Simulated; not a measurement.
**B3P: what a guessed cell relaxes into**

Where does this trial cell of B3P go when cell and atoms are let free?

Computed with an electronic-structure code (DFT PBE, scalar-relativistic, plane waves, PAW, unless a step's input says otherwise).

### 1 The structure to begin with

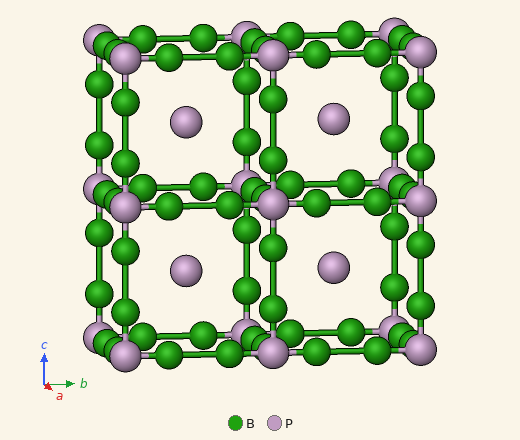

The starting structure, seen slightly off an axis (boron green, phosphorus pink). 1×2×2 cells are drawn. Atoms on the faces are drawn again on the opposite ones.

As a file:

```cif
data_structure
_symmetry_space_group_name_H-M 'P 1'
_symmetry_Int_Tables_number 1
_cell_length_a 4.5943
_cell_length_b 4.5943
_cell_length_c 4.5943
_cell_angle_alpha 90.000
_cell_angle_beta 90.000
_cell_angle_gamma 90.000
_cell_volume 96.98
loop_
_atom_site_label
_atom_site_type_symbol
_atom_site_fract_x
_atom_site_fract_y
_atom_site_fract_z
_atom_site_occupancy
B1 B 0.29478 0.00000 0.00000 1
B2 B 0.70522 0.00000 0.00000 1
B3 B 0.00000 0.29478 0.00000 1
B4 B 0.00000 0.70522 0.00000 1
B5 B 0.00000 0.00000 0.29478 1
B6 B 0.00000 0.00000 0.70522 1
P1 P 0.00000 0.00000 0.00000 1
P2 P 0.50000 0.50000 0.50000 1
```

A structure generator made this guess: random cell by space group and Wyckoff sites (Pm-3m, No. 221). Its size is a rough estimate.

### 2 Probe: one point on a coarse mesh

File input.yaml:

```yaml
crystal:
  lattice:
    - [4.59433436, 0.0, 0.0]
    - [0.0, 4.59433436, 0.0]
    - [0.0, 0.0, 4.59433436]
  atoms:
    - { symbol: B, position: [0.29477785, 0.0, 0.0] }
    - { symbol: B, position: [0.70522215, 0.0, 0.0] }
    - { symbol: B, position: [0.0, 0.29477785, 0.0] }
    - { symbol: B, position: [0.0, 0.70522215, 0.0] }
    - { symbol: B, position: [0.0, 0.0, 0.29477785] }
    - { symbol: B, position: [0.0, 0.0, 0.70522215] }
    - { symbol: P, position: [0.0, 0.0, 0.0] }
    - { symbol: P, position: [0.5, 0.5, 0.5] }
basis:
  ecutwfc: 420
kpoints:
  mp_grid: { grid: [4, 4, 4] }
hamiltonian:
  xc: pbe
scf:
  occupations: { method: gaussian, width: 0.1 }
  lower_state_search: "off"
output:
  forces: true
  stress: true
  eigenvalues: true
```

Started as:

```sh
dft run input.yaml --threads 1 --pin off --max-ram 2560MiB --backend cpu --events-out ev --progress --plain --runs-dir out
```

Log, shortened:

```text
[...]
SCF converged after 9 iterations
Free energy (F): -2398.238980 eV
[...]
E sigma→0 (E₀):  -2398.214971 eV
Entropy (-TS):   -0.048018 eV (-6.002 meV/atom)
Fermi energy:    6.324381 eV
[...]
--- Forces (eV/Å), atoms counted from 1 ---
  atom   1  B     30.99991083    -0.00000000     0.00000000
  atom   2  B    -30.99991083     0.00000000     0.00000000
  atom   3  B      0.00000000    30.99991083     0.00000000
  atom   4  B     -0.00000000   -30.99991083    -0.00000000
  atom   5  B      0.00000000     0.00000000    30.99991083
  atom   6  B      0.00000000    -0.00000000   -30.99991083
  atom   7  P      0.00000000    -0.00000000     0.00000000
  atom   8  P      0.00000000     0.00000000     0.00000000
[...]
--- Stress (GPa, compression-positive) ---
      117.824410       0.000000       0.000000
       -0.000000     117.824410       0.000000
        0.000000       0.000000     117.824410
  P = ⅓ Tr σ = 117.8244 GPa (1178.244 kbar)
--- Band table (eV; the first three rows and the last of 10) ---
  k-point 0: bands = ["-14.9705", "-7.0112", "-7.0112", "-7.0112", "-3.2793", "0.0716", "0.1842", "0.1842", "1.2385", "1.2385", "1.2385", "5.4624", "5.4624", "5.4624", "7.0918", "7.0918", "7.0918", "7.1575", "7.1575", "10.1318", "10.1318", "10.1318"]
[...]
```

It took 2.1 s on 1 thread of Arm Neoverse V2, shared host; peak memory 0.31 GiB.

From the probe: pressure 117.8 GPa, largest force 31.00 eV/Å, gap on this mesh none (metal). A guess like this is first relaxed loosely on the coarse mesh.

[end of part 1 of 3]
